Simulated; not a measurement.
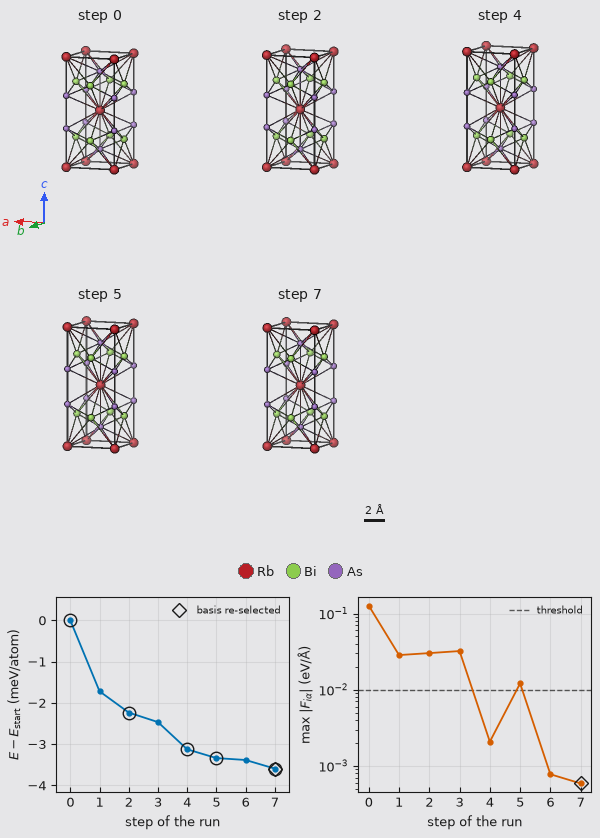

Frames of a relaxation of a crystal of RbBi2As2 (built on the ThCr2Si2 type), marked on the history of the run. A ball-and-stick model of the conventional cell (2 times the calculation's cell), seen from a free direction. Lengths and directions refer to the drawn axes.

Case: ThCr2Si2 type (I4/mmm, No. 139).

All numbers below come from an electronic-structure code, DFT PBE, scalar-relativistic, plane waves, PAW. Set-up: plane-wave cutoff 420 eV; k-point mesh 10 × 10 × 10; occupations gaussian; smearing width 0.1 eV; no spin polarisation; cell and atoms relaxed; force threshold 0.01 eV/Å; at most 80 steps.

**What happens along the run?**

The largest moves relative to the cell, 0.019 Å, are those of As atoms. Rb and Bi stay in place. Cell: a = b 5.438 → 5.351 Å (−1.6 %), c 11.681 → 12.519 Å (+7.2 %). Volume +3.8 %. Among the contacts that change: As–Rb 4.109 → 4.422 Å, Bi–Rb 3.990 → 4.117 Å, As–Rb 4.217 → 4.206 Å, As–Bi 2.967 → 2.971 Å. Bond angles that change, for instance: Bi–As–Bi 132.8° → 128.4°. The space group stays I4/mmm (No. 139). After 6 accepted moves (7 points after the start) the energy has fallen by 3.6 meV per atom. The largest force component goes from 0.13 to 0.00059 eV/Å. Pressure: 0.17 GPa at the start and 0.00 GPa at the end. At 1 point the geometry stayed and the basis and grid were re-selected for the new cell (energy shift of 0.2 meV per atom at most each time). Energy changes below include the shifts from bases selected anew. From step 0 to 2: As atoms move most (0.06 Å), energy −2.2 meV per atom. From step 2 to 4: As atoms move most (0.03 Å), volume +2.3 %, energy −0.9 meV per atom. From step 4 to 5: As atoms move most (0.02 Å), volume +1.8 %, energy −0.2 meV per atom. From step 5 to 7: volume −0.4 %, energy −0.3 meV per atom.

| step | E − E(0), meV/atom | largest force component, eV/Å | pressure, GPa | volume, Å³/atom | note |
| --- | --- | --- | --- | --- | --- |
| 0 | 0.00 | 0.1271 | 0.17 | 34.542 |  |
| 1 | -1.72 | 0.0285 | 0.02 | 34.595 |  |
| 2 | -2.23 | 0.0302 | 0.10 | 34.563 |  |
| 3 | -2.46 | 0.0322 | 0.01 | 34.757 |  |
| 4 | -3.12 | 0.0021 | -0.02 | 35.357 |  |
| 5 | -3.34 | 0.0121 | 0.02 | 35.998 |  |
| 6 | -3.38 | 0.0008 | -0.01 | 35.843 |  |
| 7 | -3.59 | 0.0006 | 0.00 | 35.843 | same geometry, new basis |

The PBE cell relaxation behind this (5 atoms in its input) took 5.5 min (wall time) on one thread of Arm Neoverse V2, with a peak memory of 0.83 GiB. Launch command: `dft run input.yaml --threads 1 --pin off --max-ram 2560MiB --backend cpu --events-out ev --progress --plain --runs-dir out`. The host was shared, and the program was a development build.
